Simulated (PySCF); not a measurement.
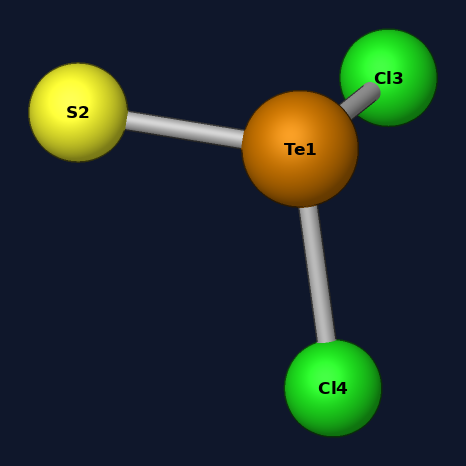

The questions are on atomic polar tensor charges. The computed structure is the end point of a PBE0/def2-SVP with core potentials optimisation. Level of theory: RKS-based PBE0, Te def2-SVP with ECP28, S def2-SVP, Cl def2-SVP; scalar-relativistic core potentials; density fitting (PySCF 2.14.0).

Give the atomic polar tensor charges atom by atom.

```json
{"atom": "Te1", "value (e)": "1.50"}
{"atom": "S2", "value (e)": "−0.44"}
{"atom": "Cl3", "value (e)": "−0.53"}
{"atom": "Cl4", "value (e)": "−0.53"}
```

Time and hardware: the PySCF run behind this (4 atoms in its input) needed 17 s (wall time) on 4 threads (processor not recorded).
